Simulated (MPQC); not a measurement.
**CO2 (carbon dioxide) at 6 levels**

We compute a comparison of 6 runs (HF/STO-3G, HF/3-21G, PBE0/6-31G, PBE0/def2-SVP, B3LYP/6-311G**, MP2/DZP + Diffuse (Dunning)) of CO2 (carbon dioxide). 

The calculation is run with MPQC 2.3.1.

3 further runs of the same task are left out: 2 that didn't finish, 1 set aside as unsound or not needed.

## 1. The structure to begin with

CO2 has 3 atoms, charge 0, and is taken as a singlet. SMILES: `O=C=O`. Geometry: relaxed at GFN2-xTB.

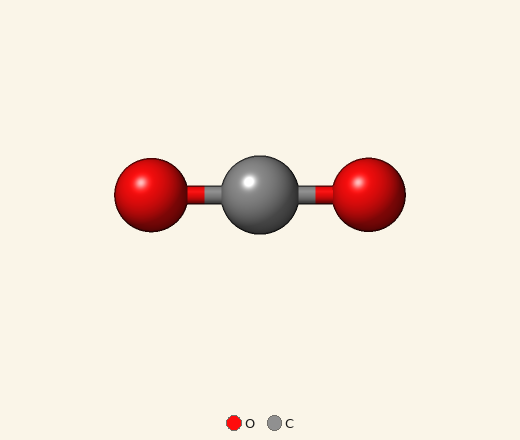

The structure, seen from a chosen angle (oxygen red, carbon grey).

## 2. Energy and forces at HF/STO-3G (run 1)

run.in reads:

```
% emacs should use -*- KeyVal -*- mode
molecule<Molecule>: (
    symmetry = c1
    unit = angstrom
    { atoms geometry } = {
        O  [ 0.367370 -1.079490 0.087210 ]
        C  [ 0.000170 0.000090 0.000100 ]
        O  [ -0.367540 1.079400 -0.087300 ]
    }
)
basis<GaussianBasisSet>: (
    name = "STO-3G"
    molecule = $:molecule
    basisdir = "."
    puream = yes
)
mpqc: (
    checkpoint = no
    savestate = no
    restart = no
    do_energy = yes
    do_gradient = yes
    optimize = no
    mole<CLHF>: (
        molecule = $:molecule
        basis = $:basis
        total_charge = 0
        memory = 1000000000
        print_evals = yes
        print_npa = yes
        maxiter = 120
        value_accuracy = 1e-08
        guess_wavefunction<ExtendedHuckelWfn>: (
            molecule = $:molecule
            total_charge = 0
            multiplicity = 1
            basis<GaussianBasisSet>: (
                name = "STO-3G"
                molecule = $:molecule
            )
        )
    )
)
```

The basis set STO-3G is read from a file made from the Basis Set Exchange's data (not shown).

The run is started by

```sh
$ mpqc -o run.out run.in
```

The program printed:

```text
MPQC: Massively Parallel Quantum Chemistry
[...]
  CLSCF::init: total charge = 0
[...]
  nbasis = 15
[...]
  iter     1 energy = -184.4558653229 delta = 5.34736e-01
[...]
  LUMO is    12   A =   0.341645
  total scf energy = -185.0587373377
[...]
Value of the MolecularEnergy: -185.0587373377
  Gradient of the MolecularEnergy:
      1   -0.0388526367
      2    0.1141134299
      3   -0.0092278662
      4   -0.0000497914
      5    0.0001882143
      6   -0.0000078167
      7    0.0389024280
      8   -0.1143016443
      9    0.0092356828
  Function Parameters:
    value_accuracy    = 4.364613e-09 (1.000000e-08) (computed)
[...]
      symmetry = c1
[...]
```

It took 0.1 s on 1 thread of Arm Neoverse V1, shared host.

## 3. Energy and gradient at HF/3-21G (run 2)

job.in reads:

```
% emacs should use -*- KeyVal -*- mode
molecule<Molecule>: (
  symmetry = c1
  unit = bohr
  { atoms geometry } = {
    O  [ 0.69422869  -2.03994045   0.16480302 ]
    C  [ 0.00032125   0.00017008   0.00018897 ]
    O  [ -0.69454994   2.03977038  -0.16497309 ]
  }
)
basis<GaussianBasisSet>: (
  name = "3-21G"
  molecule = $:molecule
  basisdir = "."
  puream = yes
)
mpqc: (
  checkpoint = no
  savestate = no
  restart = no
  do_energy = yes
  do_gradient = yes
  optimize = no
  mole<CLHF>: (
    molecule = $:molecule
    basis = $:basis
    total_charge = 0
    memory = 1000000000
    print_evals = yes
    print_npa = yes
    maxiter = 120
    value_accuracy = 1e-08
    guess_wavefunction<CLHF>: (
      molecule = $:molecule
      total_charge = 0
      memory = 1000000000
      value_accuracy = 1e-3
      basis<GaussianBasisSet>: (
        name = "3-21G"
        molecule = $:molecule
      )
    )
  )
)
```

The basis set 3-21G is read from a file made from the Basis Set Exchange's data (not shown).

The run is started by

```sh
$ mpqc job.in > job.out
```

The program printed:

```text
MPQC: Massively Parallel Quantum Chemistry
[...]
      CLSCF::init: total charge = 0
[...]
      nbasis = 27
[...]
      iter     1 energy = -184.9129105445 delta = 2.27499e-01
[...]
  LUMO is    12   A =   0.221150
  total scf energy = -186.5605879796
[...]
Value of the MolecularEnergy: -186.5605879796
  Gradient of the MolecularEnergy:
      1   -0.0095105147
      2    0.0278328825
      3   -0.0022684162
      4    0.0000170924
      5    0.0001605705
      6    0.0000241921
      7    0.0094934223
      8   -0.0279934529
      9    0.0022442241
  Function Parameters:
    value_accuracy    = 4.041315e-09 (1.000000e-08) (computed)
[...]
      symmetry = c1
[...]
```

Run time: 0.18 s. Hardware: 1 thread of Arm Neoverse V1, shared host.

Runs 3 to 5 aren't shown in full; the table further down has their settings and results.

## 4. A single-point energy at MP2/DZP + Diffuse (Dunning) (Cartesian functions) (run 6)

mol.in reads:

```
% CO2
molecule<Molecule>: (
   symmetry = c1
   unit = angstrom
   { atoms geometry } = {
      O  [ 0.367370 -1.079490 0.087210 ]
      C  [ 0.000170 0.000090 0.000100 ]
      O  [ -0.367540 1.079400 -0.087300 ]
   }
)
basis<GaussianBasisSet>: (
   name = "DZP + Diffuse (Dunning)"
   molecule = $:molecule
   puream = no
)
mpqc: (
   checkpoint = no
   savestate = no
   restart = no
   do_energy = yes
   do_gradient = no
   optimize = no
   mole<MBPT2>: (
      molecule = $:molecule
      basis = $:basis
      memory = 1000000000
      method = mp
      nfzc = 3
      reference<CLHF>: (
         molecule = $:molecule
         basis = $:basis
         total_charge = 0
         memory = 1000000000
         print_evals = yes
         maxiter = 80
         guess_wavefunction<CLHF>: (
            molecule = $:molecule
            total_charge = 0
            memory = 1000000000
            value_accuracy = 1e-3
            basis<GaussianBasisSet>: (
               name = "STO-3G"
               molecule = $:molecule
            )
         )
      )
   )
)
```

The run is started by

```sh
$ mpqc mol.in > mol.out
```

The program printed:

```text
MPQC: Massively Parallel Quantum Chemistry
[...]
      CLSCF::init: total charge = 0
[...]
      nbasis = 15
[...]
      iter     1 energy = -184.7198798655 delta = 5.28543e-01
[...]
  LUMO is    12   A =   0.069403
  total scf energy = -187.6778293167
[...]
  MP2 correlation energy [au]:         -0.464793205196
  MP2 energy [au]:                   -188.142622521943
Value of the MolecularEnergy: -188.1426225219
[...]
        symmetry = c1
[...]
```

Run time: 2.4 s. Hardware: 1 thread of Arm Neoverse V1, shared host; peak memory 0.14 GiB.

## 5. Overview of the runs

| run | level | starting guess | integration grid | energy (Eh) | HOMO energy (eV) | LUMO energy (eV) | HOMO–LUMO gap (eV) | wall time |
| --- | --- | --- | --- | --- | --- | --- | --- | --- |
| 1 | HF/STO-3G | huckel STO-3G | – | -185.058737 | -10.83 | 9.30 | 20.12 | 0.1 s |
| 2 | HF/3-21G | 3-21G | – | -186.560588 | -14.21 | 6.02 | 20.23 | 0.18 s |
| 3 | PBE0/6-31G | MINI (Huzinaga) | xfine | -188.290692 | -10.51 | 0.99 | 11.50 | 3.9 s |
| 4 | PBE0/def2-SVP | STO-3G | xfine | -188.242387 | -10.54 | 1.51 | 12.05 | 7.2 s |
| 5 | B3LYP/6-311G** | huckel STO-3G | xfine | -188.639934 | -10.26 | 1.14 | 11.40 | 11 s |
| 6 | MP2/DZP + Diffuse (Dunning) (Cartesian functions) | STO-3G | – | -188.142623 | -14.86 | 1.89 | 16.75 | 2.4 s |

## 6. Summary of results

| quantity | value |
| --- | --- |
| run 6: total energy | -188.14262 Eh |
| run 6: HOMO energy (Hartree–Fock orbitals) | -14.86 eV |
| run 6: LUMO energy (Hartree–Fock orbitals) | 1.89 eV |
| run 6: HOMO–LUMO gap (Hartree–Fock orbitals) | 16.75 eV |
| run 6: correlation energy (3 core orbitals frozen) | -464.8 mEh |

**Reading.** Over runs 1, 2, 3, 4, 5 the HOMO–LUMO gap runs from 11.40 eV (B3LYP/6-311G**) to 20.23 eV (HF/3-21G). The two ends differ in method and basis. Totals of different functionals can't be ranked against each other. In run 1 the basis is minimal, so the values are rough. All runs together took 25 s, the longest 11 s.
